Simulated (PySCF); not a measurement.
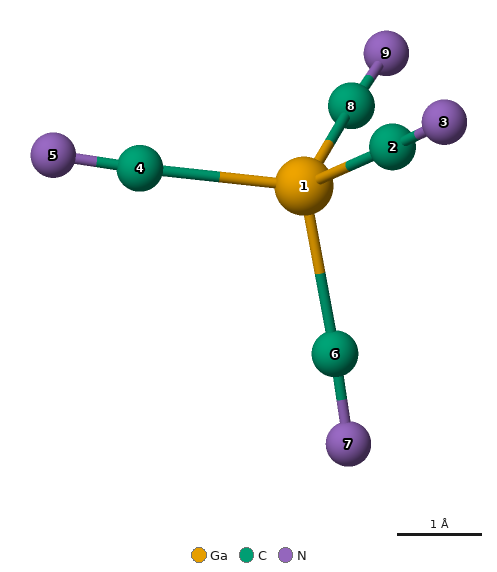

This is the input geometry for a relaxation of GaC$_{4}$N$_{4}$ (charge −1). The picture is a ball-and-stick view, seen face on.

The start comes from GFN2-xTB. Its atoms were then displaced at random by about 0.03 Å.

These are results of PBE0-D3(BJ)/def2-SVP geometry optimisation, gas phase (PySCF), not measurements.

```xyz
9

Ga    0.0622   -0.0771    0.0134
C    -0.0099   -0.0219    1.9632
N    -0.0562   -0.0169    3.0953
C     1.9543    0.0056   -0.6728
N     2.9297   -0.0211   -1.0837
C    -0.9385    1.6252   -0.6542
N    -1.4394    2.5480   -1.0249
C    -0.8863   -1.5865   -0.6744
N    -1.4831   -2.5246   -0.9876
```

> What does the optimiser find from here?

The energy falls by 27.2 kcal/mol in 8 geometry steps. The largest moves after the best rigid fit, 0.088 Å, are those of Ga1, N3 and C4. By element the largest moves are C 0.088 Å, N 0.088 Å, Ga 0.088 Å. Among the contacts that change: Ga1–C6 2.084 → 1.974 Å, C4–N5 1.059 → 1.161 Å, Ga1–C8 1.911 → 1.974 Å, C6–N7 1.113 → 1.161 Å. Among the angles between lasting bonds that change: Ga1–C4–N5 175.2° → 179.9°, C2–Ga1–C6 106.2° → 109.7°, C2–Ga1–C4 112.0° → 109.3°. The run took 78 s on 1 thread of Intel(R) Xeon(R) 6975P-C, on a shared host.

Step by step:

```json
{"step": "0", "E − E(0), kcal/mol": "0.00"}
{"step": "1", "E − E(0), kcal/mol": "-26.12"}
{"step": "2", "E − E(0), kcal/mol": "-27.01"}
{"step": "3", "E − E(0), kcal/mol": "-27.14"}
{"step": "4", "E − E(0), kcal/mol": "-27.16"}
{"step": "5", "E − E(0), kcal/mol": "-27.18"}
{"step": "6", "E − E(0), kcal/mol": "-27.19"}
{"step": "7", "E − E(0), kcal/mol": "-27.19"}
{"step": "8", "E − E(0), kcal/mol": "-27.19"}
```

Final geometry:

```xyz
9

Ga    0.0095   -0.0082    0.0012
C     0.0134   -0.0123    1.9750
N     0.0214   -0.0148    3.1365
C     1.8700   -0.0139   -0.6559
N     2.9652   -0.0149   -1.0417
C    -0.9087    1.6091   -0.6603
N    -1.4451    2.5609   -1.0544
C    -0.9237   -1.6149   -0.6649
N    -1.4693   -2.5606   -1.0611
```

The end point in the same view:

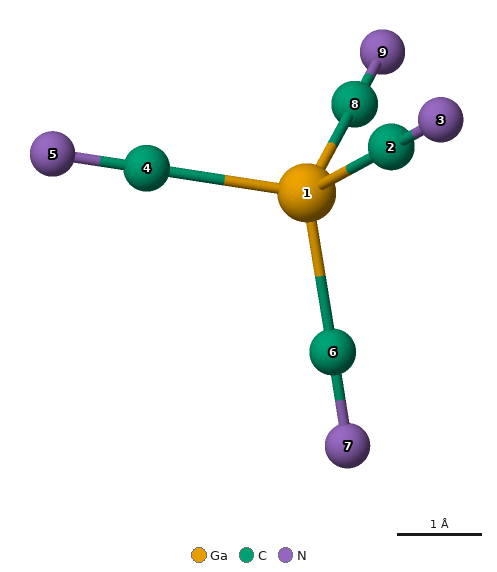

Limits of the set-up: the basis has no diffuse functions, which an anion needs.
